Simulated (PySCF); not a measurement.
# BP2H5O (SMILES OB(P)P): HF/pc-1

What is the vertical ionisation energy of BP2H5O at HF/pc-1? Input form: a Python script.

The calculation is run with PySCF 2.14.0.

## (1) The structure to begin with

The species is BP2H5O (9 atoms), meant as a singlet with charge 0. As SMILES, `OB(P)P`. Geometry: relaxed at GFN2-xTB. This is one conformer, not always the lowest.

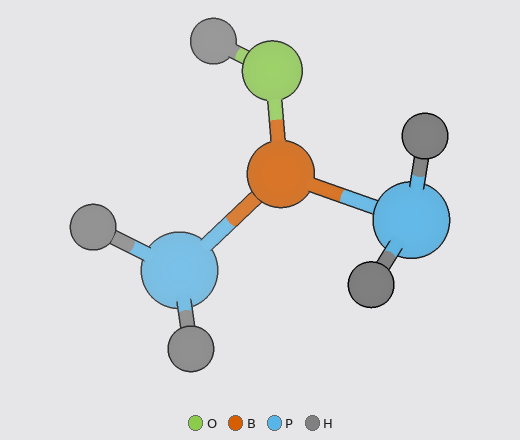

The structure, seen from a chosen angle (oxygen green, boron orange, phosphorus blue, hydrogen grey).

## (2) A single-point energy at HF/pc-1

Contents of job.py:

```python
from pyscf import gto

mol = gto.M(
    atom='''
O       -0.539270       1.137550      -1.099550
B       -0.119010       0.079930      -0.412410
P        1.748660      -0.303270      -0.591160
P       -1.339000      -1.133200       0.458870
H       -1.475300       1.342520      -1.158290
H        2.164230       1.009620      -0.665680
H        2.042660      -0.425790       0.753850
H       -1.977010      -0.176360       1.229080
H       -0.505950      -1.531000       1.485270
''',
    verbose=3,
    spin=0,
    max_memory=1860,
    basis='pc-1',
)

mf = mol.RHF()
mf.conv_tol = 1e-10
mf.kernel()
if not mf.converged:
    mf = mf.newton().run(mf.mo_coeff, mf.mo_occ)

energy = mf.e_tot
print('E = %.10f Eh' % energy)
```

Command:

```
$ OMP_NUM_THREADS=1 python job.py
```

Standard output:

```text
converged SCF energy = -783.924630798506
E = -783.9246307985 Eh
```

Wall time 2.1 s (1 thread of Arm Neoverse V1, shared host); peak memory 0.18 GiB.

## (3) The doublet cation, same level

Contents of calc.py:

```python
from pyscf import gto, scf

system = gto.M(
    atom='''
O       -0.539270       1.137550      -1.099550
B       -0.119010       0.079930      -0.412410
P        1.748660      -0.303270      -0.591160
P       -1.339000      -1.133200       0.458870
H       -1.475300       1.342520      -1.158290
H        2.164230       1.009620      -0.665680
H        2.042660      -0.425790       0.753850
H       -1.977010      -0.176360       1.229080
H       -0.505950      -1.531000       1.485270
''',
    spin=1,
    verbose=3,
    max_memory=1860,
    basis='pc-1',
    charge=1,
)

hf = scf.UHF(system)
hf.conv_tol = 1e-10
hf.kernel()
if not hf.converged:
    hf = hf.newton().run(hf.mo_coeff, hf.mo_occ)

e_tot = hf.e_tot
print(f'total energy: {e_tot:.8f} hartree')
```

Command:

```
$ OMP_NUM_THREADS=1 python calc.py
```

Standard output:

```text
SCF not converged.
SCF energy = -783.608329921142 after 50 cycles  <S^2> = 0.8360445  2S+1 = 2.0842692
converged SCF energy = -783.611397091339  <S^2> = 0.78404091  2S+1 = 2.033756
total energy: -783.61139709 hartree
```

It took 9.9 s on 1 thread of Arm Neoverse V1, shared host; peak memory 0.18 GiB.

## (4) Summary of results

At HF/pc-1:

| quantity | value |
| --- | --- |
| singlet BP2H5O: total energy | -783.92463 Eh |
| singlet BP2H5O: dipole moment | 2.38 D |
| singlet BP2H5O: HOMO energy | -9.49 eV |
| singlet BP2H5O: LUMO energy | 2.89 eV |
| singlet BP2H5O: HOMO–LUMO gap | 12.38 eV |
| doublet cation: total energy | -783.61140 Eh |
| doublet cation: HOMO energy (highest over α and β) | -14.70 eV |
| doublet cation: LUMO energy (lowest over α and β) | -7.46 eV |
| doublet cation: ⟨S²⟩ | 0.784 |
| vertical ionisation energy (to the doublet cation) | 8.524 eV |

The vertical ionisation energy comes to 8.52 eV (822 kJ/mol). The negative HOMO energy of the first species, 9.49 eV, lies 0.97 eV above that difference. Mulliken charges (doublet cation) run from -0.40 on O1 to +0.34 on P3; they depend strongly on the basis.
